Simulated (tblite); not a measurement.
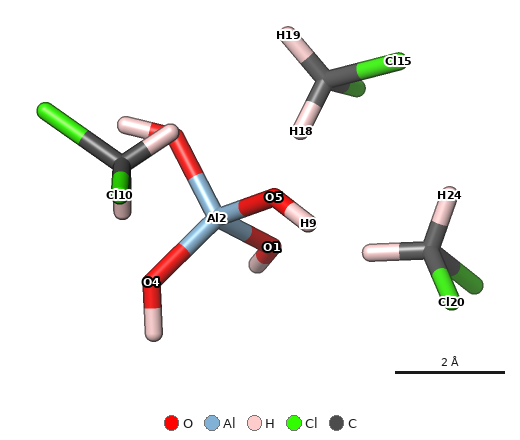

The structure (stick view, seen at a tilt; atoms are numbered from 1 in the order of the input). Sticks mark near contacts. Bond lengths as drawn: Al–O 1.72 to 1.75 Å, C–Cl 1.76 to 1.77 Å, C–H 1.09 to 1.10 Å and H–O 0.95 Å.

# Frequency calculation, with input and output: C₃H₁₀AlCl₆O₄ (charge −1)

C₃H₁₀AlCl₆O₄, charge −1, SMILES [OH][Al-]([OH])([OH])[OH].ClCCl.ClCCl.ClCCl, computed with GFN2-xTB harmonic vibrations, gas phase (tblite 0.8.0).

## The input
```
{"job": {"kind": "ir", "xc": "GFN2-xTB", "basis": "xTB"}, "charge": -1, "multiplicity": 1, "parts": [{"atoms": "0-8", "charge": -1, "multiplicity": 1}, {"atoms": "9-13", "charge": 0, "multiplicity": 1}, {"atoms": "14-18", "charge": 0, "multiplicity": 1}, {"atoms": "19-23", "charge": 0, "multiplicity": 1}]}
O      0.393279     1.133996    -1.239204
Al     0.573398    -0.305625    -0.264454
O      2.139756    -0.987548    -0.457824
O      0.276353     0.000621     1.420269
O     -0.491343    -1.467970    -0.951469
H      0.805133     1.975574    -1.100660
H      2.855824    -1.097750     0.149851
H     -0.268321     0.673169     1.803190
H     -1.426212    -1.526745    -1.083313
Cl    -0.473178    -3.983100     2.233212
C      0.773358    -3.026559     1.445650
Cl     2.359750    -3.490981     2.037174
H      0.731467    -3.201130     0.374224
H      0.606747    -1.969557     1.651120
Cl     0.361800    -2.021200    -4.353758
C      1.483994    -1.073642    -3.389317
Cl     1.989648     0.359884    -4.269038
H      0.994466    -0.773731    -2.463170
H      2.362537    -1.683822    -3.191725
Cl    -3.161456     0.490242    -2.923490
C     -1.559583     0.994138    -3.461173
Cl    -1.638263     2.575893    -4.241304
H     -0.892976     1.059792    -2.584702
H     -1.211782     0.273399    -4.199990
```

The first line tells a small driver script what to run in tblite; the rest is the geometry in Å.

Launch command:
```bash
OMP_NUM_THREADS=1 python <driver script> task.json out
```

## Log
```
mode    cm-1     km/mol
  1       9.9      0.20
  2      11.5      0.11
  3      16.3      0.09
  4      18.8      0.22
  5      21.8      0.18
  6      29.6      0.08
  7      31.2      0.09
  8      41.4      0.37
  9      46.2      0.16
 10      59.5      2.02
 11      62.6      1.90
 12      74.2      3.51
 13      76.2      3.45
 14      83.2     11.52
 15     104.6      9.78
 16     109.4     10.80
 17     138.3     27.09
 18     149.1     27.13
 19     175.6     13.52
 20     195.2     37.51
 21     221.0     26.56
 22     241.6     44.09
 23     251.1     38.65
 24     259.1     39.33
 25     263.7     75.64
 26     266.1     44.94
 27     270.6      2.53
 28     277.8     56.79
 29     280.0    111.75
 30     286.8     40.11
 31     364.2     27.05
 32     417.2    201.14
 33     456.0    280.27
 34     508.8    103.34
 35     574.5     15.74
 36     664.4    245.19
 37     669.4      6.79
 38     674.2     30.86
 39     677.1     42.89
 40     695.4      1.40
 41     700.7     14.80
 42     702.8      6.25
 43     713.1    151.80
 44     732.0    187.10
 45     855.8      3.35
 46     880.7      6.90
 47     909.5      0.14
 48    1115.2      1.25
 49    1120.6      1.47
 50    1125.1     10.87
 51    1203.5     30.57
 52    1205.3    116.74
 53    1208.8    113.44
 54    1364.4     29.62
 55    1378.5     30.48
 56    1383.3      5.96
 57    2774.9    453.64
 58    2975.6    133.60
 59    2985.2      2.46
 60    2988.4     99.31
 61    3009.4     19.66
 62    3025.6      8.33
 63    3774.9      0.94
 64    3784.5      0.65
 65    3787.6      0.56
 66    3793.0      1.48
```

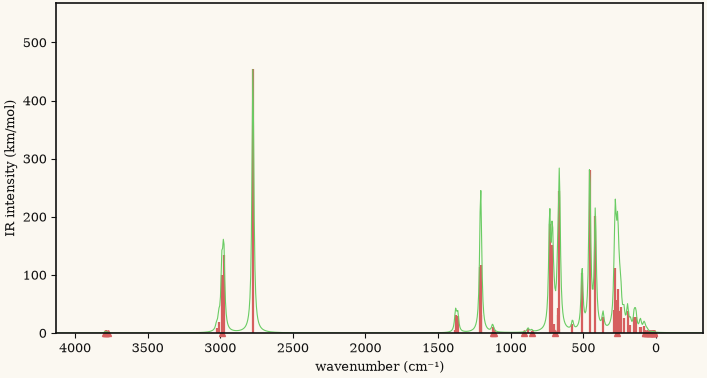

Harmonic infrared spectrum, unscaled: sticks (degenerate modes added up, dark ones marked on the axis) with a Lorentzian envelope of 16 cm⁻¹ full width, scaled to the tallest stick. 66 modes from 10 to 3793 cm⁻¹, none imaginary. The strongest line is at 2775 cm⁻¹ (454 km/mol).

## Summary

| quantity | value |
| --- | --- |
| outcome | converged |
| hardware | 1 CPU thread, shared host |
| wall time | 3.5 s |
| peak memory | 0.19 GiB |

Hardware used: one thread of Arm Neoverse V2. The machine was shared with other jobs.
